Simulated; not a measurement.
```xyz
11

C    -0.6883   -1.3099   -1.4267
N    -0.5326   -0.3764   -0.3702
Mo    0.1656    1.0460    0.3028
N     0.9551    0.4855    1.9685
O     1.3370    1.6479   -0.7399
Cl   -1.4978    2.5860    0.6091
H     0.0081   -1.1135   -2.2492
H    -1.7130   -1.2672   -1.8103
H    -0.5155   -2.3241   -1.0513
H     1.7337    0.9797    2.3811
H     0.8133   -0.4109    2.4067
```

Geometry: PBE0-D4/def2-TZVP; core potentials replace the inner electrons of Mo.

Method: RKS PBE0-D4/def2-TZVPP.

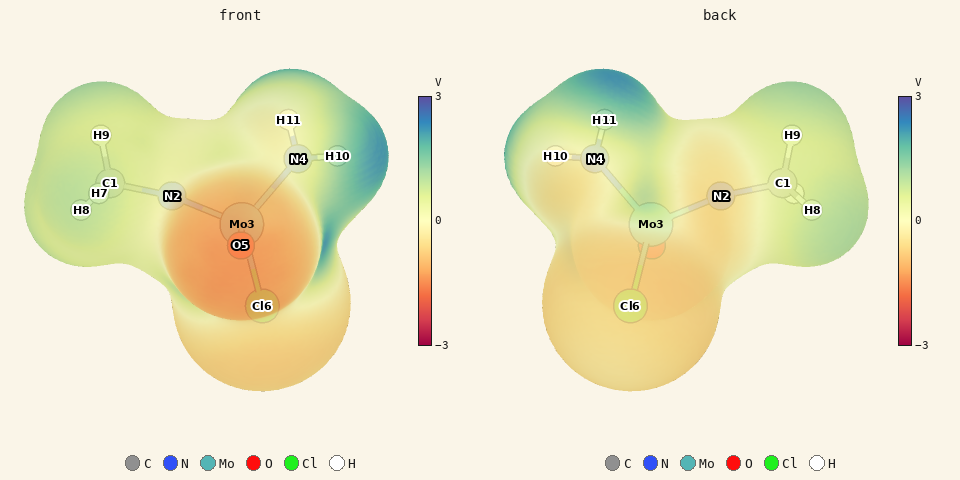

CH5ClMoN2O (SMILES C[N]=[Mo]([NH2])(=[O])[Cl]). The electrostatic potential painted on the density surface at 0.002 e/bohr³, seen from the front and from behind; red is negative and blue positive.

Where is the surface potential most negative and most positive?

The most negative region (about −1.4 V) lies over O5, the most positive (about +2.2 V) over Mo3, H10 and H11. O5 is a likely acceptor of a hydrogen bond.

A run of the PBE0-D4/def2-TZVPP single point behind this (11 atoms in its input) took 6.5 s of wall time on 4 threads of Arm Neoverse V1. The command was `dft run in.yaml --threads 4 --pin off --events-out ev --progress --plain --max-ram 11315MiB`. The host was shared, so the time is rough. The program was a development build.
